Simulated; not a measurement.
# Run report: SnCl$_{2}$, single-point calculation

- system: SnCl$_{2}$
- method: MP2/def2-TZVPP, RHF, core potentials def2-TZVPP

The geometry was optimised with PBE0/def2-SVP.

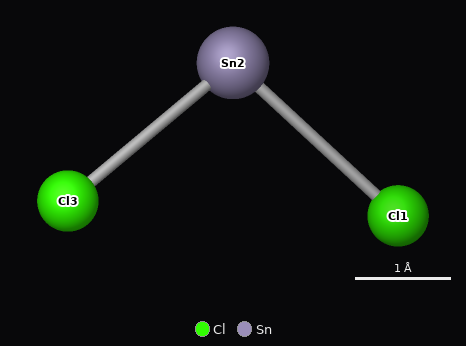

Fig. 1: The input geometry (ball-and-stick view, seen at a tilt; atoms are numbered from 1 in the order of the input). Sticks mark near contacts. Bond lengths as drawn: Cl–Sn 2.39 Å.

## Key numbers

```csv
quantity,value
outcome,converged
total energy,−1133.171589 hartree
SCF energy,−1132.496283 hartree
MP2 energy,−1133.171589 hartree
correlation energy,−0.675307 hartree
basis functions,134
SCF solution under orbital rotations,stable
hardware,"1 thread of Arm Neoverse V1, 24 GiB of memory available, shared host"
wall time,3 s
peak memory,0.23 GiB
```

## Input
```yaml
crystal:
  periodic: [false, false, false]
  atoms:
    - {symbol: Cl, position_ang: [1.167939, 1.245138, 0.766059]}
    - {symbol: Sn, position_ang: [-0.799043, 0.520349, -0.377607]}
    - {symbol: Cl, position_ang: [-0.379796, -1.830387, -0.401653]}
basis:
  gaussian:
    orbitals: def2-TZVPP
correlation:
  method: mp2
  frozen_orbitals: {Cl: 5, Sn: 4}
```

Launch command:
```bash
dft run in.yaml --threads 1 --pin off --max-ram 3480MiB --events-out events.jsonl --progress --plain --runs-dir runs
```

## Log
```
Functional definition: HF
  name "HF"
  exchange = exact_x
  correlation = 0
976 factors; integrals over basis functions are off by at most 8.2e-4 eV
mean field evaluation 1: about -30815.2634 eV, gradient 2.0e1 eV
mean field evaluation 2: about -30815.3673 eV, gradient 2.0e1 eV
mean field evaluation 4: about -30816.7640 eV, gradient 1.7e0 eV
mean field evaluation 8: about -30816.7934 eV, gradient 2.1e-1 eV
mean field -30816.79377051 eV, -1132.4962826932 hartree, gradient 7.9e-6 eV, S^2 0.000000; 0 other end points of the search recorded, 0 dependent functions left out
14 core orbitals not correlated: weight in the atoms' cores, before any rotation towards them, 1.000 or more for the frozen orbitals, at most 0.000 for the correlated occupied ones
reference -30816.79377051 eV, -1132.4962826932 hartree; 14, 14 occupied and 106, 106 virtual orbitals, 976 factors
second order -18.37603396 eV of doubles, -0.00000000 eV of singles
Total energy: -30835.16980447 eV, -1133.1715894855 hartree
```
